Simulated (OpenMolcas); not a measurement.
**Excited-state calculation, with input and output: CH₃In (part 1 of 4)**

CH₃In, computed with CASPT2/ANO-R1, sfX2C (OpenMolcas 26.06).

The geometry comes from this level: PBE0-D4/def2-TZVP.

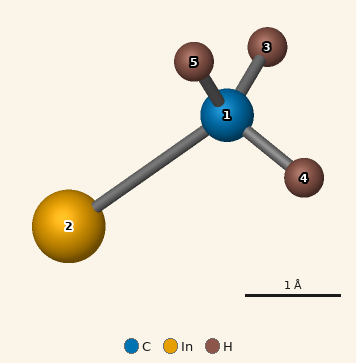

*The structure as given in the input (ball-and-stick view, seen at a tilt; atoms are numbered from 1 in the order of the input). Sticks mark near contacts.*

Bond lengths as drawn: C–H 1.10 Å and C–In 2.24 Å.

Input:
```
&GATEWAY
Coord
5
angstrom
C       -0.182770       0.073150      -0.070580
In       1.772750      -0.709460       0.684610
H       -0.972960      -0.040920       0.680150
H       -0.502560      -0.460530      -0.972760
H       -0.114460       1.137770      -0.321410
Basis = ANO-R1
Group = NoSym
RICD
&SEWARD
&RASSCF
FileOrb = $CurrDir/step2.RasOrb
Spin = 1
Nactel = 8 0 0
Inactive = 25
Ras2 = 8
CIRoot = 3 3 1
LevShft = 0
OrbListing = Few
OrbAppear = Compact
&CASPT2
XMultistate = all
IPEA = 0
Shift = 0.3
```

Run on 1 thread of Arm Neoverse N1, 98 GiB of memory available, shared host.

Launch command:
```bash
export MOLCAS_MEM=1860
pymolcas step7.inp > step7.log
```

What the program printed:
```
--- Start Module: gateway ---

                                              &GATEWAY

                       available to each process: 1.9 GB of memory, 1 thread

++    Symmetry information:
      ---------------------

                    Character Table for C1

                             E
                    a        1  x, y, xy, Rz, z, xz, Ry, yz, Rx, I
--

++    Basis set information:
      ----------------------

      Basis set label: C.ANO-R...3S2P1D.

      Electronic valence basis set:
      ------------------
      Associated Effective Charge   6.000000 au
      Associated Actual Charge      6.000000 au
      Nuclear Model: Finite nucleus - Gaussian distribution
        Gaussian exponent, Xi/bohr**(-2):  6.80775E+08

      Shell  nPrim  nBasis  Cartesian Spherical Contaminant
         s      12       3        X
         p       7       2        X
         d       3       1                 X

      Basis set label: IN.ANO-R...6S5P3D1F.

      Electronic valence basis set:
      ------------------
      Associated Effective Charge  49.000000 au
      Associated Actual Charge     49.000000 au
      Nuclear Model: Finite nucleus - Gaussian distribution
        Gaussian exponent, Xi/bohr**(-2):  1.95486E+08

      Shell  nPrim  nBasis  Cartesian Spherical Contaminant
         s      23       6        X
         p      18       5        X
         d      12       3                 X
         f       6       1                 X

      Basis set label: H.ANO-R...2S1P.

      Electronic valence basis set:
      ------------------
      Associated Effective Charge   1.000000 au
      Associated Actual Charge      1.000000 au
      Nuclear Model: Finite nucleus - Gaussian distribution
        Gaussian exponent, Xi/bohr**(-2):  2.12482E+09

      Shell  nPrim  nBasis  Cartesian Spherical Contaminant
         s       7       2        X
         p       4       1        X
--

++    Molecular structure info:
      -------------------------

                    ************************************************
                    **** Cartesian Coordinates / bohr, angstrom ****
                    ************************************************

     Center  Label                x              y              z                     x              y              z
        1      C1              -0.345385       0.138233      -0.133377             -0.182770       0.073150      -0.070580
        2      IN2              3.350012      -1.340685       1.293725              1.772750      -0.709460       0.684610
        3      H3              -1.838628      -0.077328       1.285297             -0.972960      -0.040920       0.680150
        4      H4              -0.949701      -0.870276      -1.838250             -0.502560      -0.460530      -0.972760
        5      H5              -0.216298       2.150074      -0.607377             -0.114460       1.137770      -0.321410

                    ***************************************
                    *    InterNuclear Distances / bohr    *
                    ***************************************

               1 C1            2 IN2           3 H3            4 H4            5 H5
    1 C1       0.000000
    2 IN2      4.228449        0.000000
    3 H3       2.070960        5.340237        0.000000
    4 H4       2.070961        5.340233        3.342978        0.000000
    5 H5       2.070952        5.340239        3.342976        3.342968        0.000000

                    *******************************************
                    *    InterNuclear Distances / angstrom    *
                    *******************************************

               1 C1            2 IN2           3 H3            4 H4            5 H5
    1 C1       0.000000
    2 IN2      2.237599        0.000000
    3 H3       1.095905        2.825932        0.000000
    4 H4       1.095905        2.825929        1.769028        0.000000
    5 H5       1.095900        2.825933        1.769027        1.769023        0.000000

                    **************************************
                    *    Valence Bond Angles / degree    *
                    **************************************
                          Atom centers                 Phi
                      3 H3       1 C1       4 H4       107.63
                      3 H3       1 C1       5 H5       107.63
                      4 H4       1 C1       5 H5       107.63
--

            Nuclear Potential Energy            106.64494663 au

--- Stop Module: gateway /rc=_RC_ALL_IS_WELL_ ---
--- Module gateway spent 10 seconds ---

--- Start Module: seward ---

                                              &SEWARD

                       available to each process: 1.9 GB of memory, 1 thread

               SEWARD will generate:
                  Multipole Moment integrals up to order  2
                  Kinetic Energy integrals
                  Nuclear Attraction integrals (finite nuclei - Gaussian type)
                  One-Electron Hamiltonian integrals
                  Velocity integrals
                  Relativistic X2C integrals
                  Orbital angular momentum around (  2.9074  -1.1636   1.1228 )
                  Velocity quadrupole around (  2.9074  -1.1636   1.1228 )
                  Atomic mean-field integrals
                  RI decomposed two-electron repulsion integrals stored Cholesky style
                   - acCD auxiliary basis
                   - CD Threshold:   1.00E-04

                   Integrals are discarded if absolute value <: 1.00E-14
                   Integral cutoff threshold is set to       <: 1.00E-16

            Nuclear Potential Energy            106.64494663 au

      Basis set specifications :
      Symmetry species         a
      Basis functions           72

--- Stop Module: seward /rc=_RC_ALL_IS_WELL_ ---
--- Module seward spent 5 seconds ---

--- Start Module: rasscf ---

                                              &RASSCF

                       available to each process: 1.9 GB of memory, 1 thread

      Header of the ONEINT file:
      --------------------------

      OrdInt status: non-squared

      Cartesian coordinates in angstrom:
      -----------------------------------------------------
      No.  Label        X            Y            Z
      -----------------------------------------------------
       1   C1        -0.18277000   0.07315000  -0.07058000
       2   IN2        1.77275000  -0.70946000   0.68461000
       3   H3        -0.97296000  -0.04092000   0.68015000
       4   H4        -0.50256000  -0.46053000  -0.97276000
       5   H5        -0.11446000   1.13777000  -0.32141000
      -----------------------------------------------------
      Nuclear repulsion energy =  106.64494663

++    Wave function specifications:
      -----------------------------

      Number of closed shell electrons          50
      Number of electrons in active shells       8
      Max number of holes in RAS1 space          0
      Max nr of electrons in RAS3 space          0
      Number of inactive orbitals               25
      Number of active orbitals                  8
      Number of secondary orbitals              39
      Spin quantum number                      0.0
      State symmetry                             1
--

++    Orbital specifications:
      -----------------------

      Symmetry species                           1
                                                 a
      Frozen orbitals                            0
      Inactive orbitals                         25
      Active orbitals                            8
      RAS1 orbitals                              0
      RAS2 orbitals                              8
      RAS3 orbitals                              0
      Secondary orbitals                        39
      Deleted orbitals                           0
      Number of basis functions                 72
--

++    CI expansion specifications:
      ----------------------------

      Number of CSFs                          1764
      Number of spin combinations             2485
      Number of determinants                  4900
      Number of root(s) required                 3
      Root chosen for geometry opt.              3
      CI roots used                              1     2     3
      weights                                0.333 0.333 0.333
      highest root included in the CI            3
      max. size of the explicit Hamiltonian    200
--

++    Optimization specifications:
      ----------------------------

      RASSCF algorithm: LK RI/DF
      Maximum number of macro iterations       200
      Maximum number of SX iterations          100
      Threshold for RASSCF energy            1.000E-08
      Threshold for max MO rotation          1.000E-01
      Threshold for max BLB element          1.000E-04
      Level shift parameter                  0.000E+00
      Make Quasi-Newton update
--

      The MO-coefficients are taken from the file:
      step2.RasOrb
      Title: RASSCF average (pseudo-natural) orbitals

      Total molecular charge    0.00

      ************************************************************************************************************************
      *                                            Wave function control section                                             *
      ************************************************************************************************************************

                                         RASSCF iterations: Energy and convergence statistics
                                         ----------------------------------------------------

          iter iter root      energy       change     param      element    value   shift minimum  type update hh:mm:ss
 Nr of preliminary CI iterations:   4
      Total energies have been shifted. Add                -5000.00 au
        1   1    5    0  -917.92772337    0.00E+00  -2.68E-04   15  32 1  7.75E-05   0.00   0.00    SX    NO    0:00:00
        2   1    4    0  -917.92772339   -1.54E-08*  8.34E-05   22  65 1  8.98E-06   0.00   0.00    SX    NO    0:00:00
        3   1    4    0  -917.92772339    1.92E-09  -5.36E-05   22  65 1 -5.14E-06   0.00   0.00    SX    NO    0:00:00
        4   5    5    0  -917.92772406   -6.75E-07* -1.97E-04   15  32 1 -6.92E-05   0.00   0.00    SX    NO    0:00:00
        5   1    4    0  -917.92772407   -1.08E-08*  7.87E-05   22  65 1  1.63E-05   0.00   1.09    QN   YES    0:00:00
        6   3    4    0  -917.92772407   -1.36E-10   8.02E-05   22  65 1 -9.93E-06   0.00   0.40    QN   YES    0:00:00
      Convergence after  6 iterations
        7   1    4    0  -917.92772407   -3.02E-10   8.02E-05   24  59 1 -3.06E-06   0.00   0.40    QN   YES    0:00:00

      ************************************************************************************************************************
                                                      Wave function printout:
                       occupation of active orbitals, and spin coupling of open shells (u,d: Spin up or down)
      ************************************************************************************************************************

      Note: transformation to natural orbitals
      has been made, which may change the order of the CSFs.

      printout of CI-coefficients larger than  0.05 for root  1
      energy=   -5917.991116
      conf/sym  11111111     Coeff  Weight
             1  22220000  -0.96517 0.93155
             5  222u000d   0.10915 0.01191
            27  22200002   0.10080 0.01016
            28  22ud2000  -0.07197 0.00518
            30  22ud0200  -0.07325 0.00536
            58  22022000   0.07657 0.00586
            60  22020200   0.07747 0.00600
            93  20220020   0.08204 0.00673

      printout of CI-coefficients larger than  0.05 for root  2
      energy=   -5917.896062
      conf/sym  11111111     Coeff  Weight
             2  222ud000  -0.96933 0.93961
            24  2220u00d  -0.06410 0.00411
            34  22udu00d  -0.14991 0.02247
           121  22uud00d   0.07860 0.00618
           155  22u0d200  -0.05636 0.00318
           215  220ud200   0.08239 0.00679
           231  220ud002   0.05715 0.00327
           280  202ud020   0.08516 0.00725

      printout of CI-coefficients larger than  0.05 for root  3
      energy=   -5917.895994
      conf/sym  11111111     Coeff  Weight
             3  222u0d00  -0.96938 0.93970
            25  22200u0d  -0.06511 0.00424
            35  22ud0u0d  -0.14971 0.02241
           122  22uu0d0d   0.07829 0.00613
           154  22u02d00   0.05590 0.00312
           214  220u2d00  -0.08202 0.00673
           232  220u0d02   0.05713 0.00326
           281  202u0d20   0.08508 0.00724

      Natural orbitals and occupation numbers for root  1
      sym 1:   1.999462   1.979794   1.968720   1.936410   0.029625   0.029400   0.019932   0.036658

      Natural orbitals and occupation numbers for root  2
      sym 1:   1.998557   1.979465   1.944482   0.989347   1.007118   0.021154   0.020338   0.039538

      Natural orbitals and occupation numbers for root  3
      sym 1:   1.998465   1.979392   1.944322   0.996678   0.021660   1.000000   0.019924   0.039559

      ************************************************************************************************************************
      *                                                    Final results                                                     *
      ************************************************************************************************************************

++    Final optimization conditions:
      ------------------------------

      Average CI energy                           -5917.92772407
      RASSCF energy for state  3                  -5917.89599400
      Super-CI energy                                -0.00000000
      RASSCF energy change                            0.00000000
      Max change in MO coefficients               8.695E-05
      Max non-diagonal density matrix element     8.023E-05
      Maximum BLB matrix element                 -3.060E-06
      (orbital pair  24,  59 in symmetry   1)
      Norm of electronic gradient            5.824E-02
--

      Final state energy(ies):
      ------------------------

::    RASSCF root number  1 Total energy:  -5917.99111628
::    RASSCF root number  2 Total energy:  -5917.89606194
::    RASSCF root number  3 Total energy:  -5917.89599400

++    Molecular orbitals:
      -------------------

      Pseudonatural active orbitals and approximate occupation numbers

      MOLECULAR ORBITALS FOR SYMMETRY SPECIES 1: a

      INDEX  ENERGY  OCCUPATION COEFFICIENTS ...
          1-1031.9330    2.0000
                15 IN2    1s     ( 0.9872)  16 IN2    2s     (-0.1590)
          2 -157.8308    2.0000
                15 IN2    1s     ( 0.1591)  16 IN2    2s     ( 0.9727)  17 IN2    3s     (-0.1685)
          3 -141.4778    2.0000
                21 IN2    2px    (-0.2659)  26 IN2    2py    ( 0.2371)  31 IN2    2pz    ( 0.9342)
          4 -141.4778    2.0000
                21 IN2    2px    ( 0.4076)  26 IN2    2py    ( 0.9058)  31 IN2    2pz    (-0.1139)
          5 -141.4773    2.0000
                21 IN2    2px    ( 0.8734)  26 IN2    2py    (-0.3506)  31 IN2    2pz    ( 0.3375)
          6  -31.3737    2.0000
                16 IN2    2s     ( 0.1691)  17 IN2    3s     ( 0.9810)
          7  -25.8726    2.0000
                22 IN2    3px    (-0.2658)  27 IN2    3py    ( 0.2371)  32 IN2    3pz    ( 0.9340)
          8  -25.8726    2.0000
                22 IN2    3px    ( 0.4069)  27 IN2    3py    ( 0.9059)  32 IN2    3pz    (-0.1141)
          9  -25.8710    2.0000
                22 IN2    3px    ( 0.8735)  27 IN2    3py    (-0.3499)  32 IN2    3pz    ( 0.3374)
         10  -17.3213    2.0000
                36 IN2    3d2-   (-0.1431)  39 IN2    3d1-   ( 0.8186)  42 IN2    3d0    (-0.1821)  45 IN2    3d1+   ( 0.4141)
                48 IN2    3d2+   (-0.3238)
         11  -17.3213    2.0000
                36 IN2    3d2-   ( 0.4292)  39 IN2    3d1-   (-0.3263)  42 IN2    3d0    (-0.7448)  45 IN2    3d1+   ( 0.2023)
                48 IN2    3d2+   (-0.3370)
         12  -17.3198    2.0000
                36 IN2    3d2-   ( 0.3010)  39 IN2    3d1-   (-0.2508)  42 IN2    3d0    ( 0.5471)  45 IN2    3d1+   ( 0.7248)
                48 IN2    3d2+   (-0.1478)
         13  -17.3198    2.0000
                36 IN2    3d2-   ( 0.6477)  39 IN2    3d1-   ( 0.3435)  48 IN2    3d2+   ( 0.6750)
         14  -17.3193    2.0000
                36 IN2    3d2-   (-0.5340)  39 IN2    3d1-   (-0.2064)  42 IN2    3d0    (-0.3281)  45 IN2    3d1+   ( 0.5105)
                48 IN2    3d2+   ( 0.5514)
         15  -11.2253    2.0000
                 1 C1     1s     ( 1.0009)
         16   -5.2888    2.0000
                18 IN2    4s     ( 0.9953)
         17   -3.5625    2.0000
                23 IN2    4px    (-0.2658)  28 IN2    4py    ( 0.2374)  33 IN2    4pz    ( 0.9342)
         18   -3.5625    2.0000
                23 IN2    4px    ( 0.3547)  28 IN2    4py    ( 0.9251)  33 IN2    4pz    (-0.1342)
         19   -3.5596    2.0000
                23 IN2    4px    ( 0.8957)  28 IN2    4py    (-0.2957)  33 IN2    4pz    ( 0.3300)
         20   -0.9966    2.0000
                37 IN2    4d2-   (-0.1381)  40 IN2    4d1-   ( 0.8143)  43 IN2    4d0    (-0.1734)  46 IN2    4d1+   ( 0.4258)
                49 IN2    4d2+   (-0.3263)
         21   -0.9966    2.0000
                37 IN2    4d2-   (-0.4142)  40 IN2    4d1-   ( 0.3336)  43 IN2    4d0    ( 0.7472)  46 IN2    4d1+   (-0.2072)
                49 IN2    4d2+   ( 0.3404)
         22   -0.9945    2.0000
                37 IN2    4d2-   (-0.3029)  40 IN2    4d1-   ( 0.2637)  43 IN2    4d0    (-0.5492)  46 IN2    4d1+   (-0.7168)
                49 IN2    4d2+   ( 0.1423)
         23   -0.9942    2.0000
                37 IN2    4d2-   ( 0.6728)  40 IN2    4d1-   ( 0.3458)  49 IN2    4d2+   ( 0.6483)
         24   -0.9754    2.0000
                 2 C1     2s     (-0.1205)  37 IN2    4d2-   (-0.4891)  40 IN2    4d1-   (-0.1797)  43 IN2    4d0    (-0.3114)
                46 IN2    4d1+   ( 0.4913)  49 IN2    4d2+   ( 0.5651)
         25   -0.5637    2.0000
                 4 C1     2px    ( 0.1549)   6 C1     2py    (-0.1382)   8 C1     2pz    (-0.5443)  58 H3     1s     (-0.3708)
                59 H3     2s     ( 0.1593)  63 H4     1s     ( 0.3709)  64 H4     2s     (-0.1593)
```

The OpenMolcas run behind this (5 atoms in its input) needed 30 s of wall time on one thread of Arm Neoverse N1. The machine was shared with other jobs, which can slow a run.
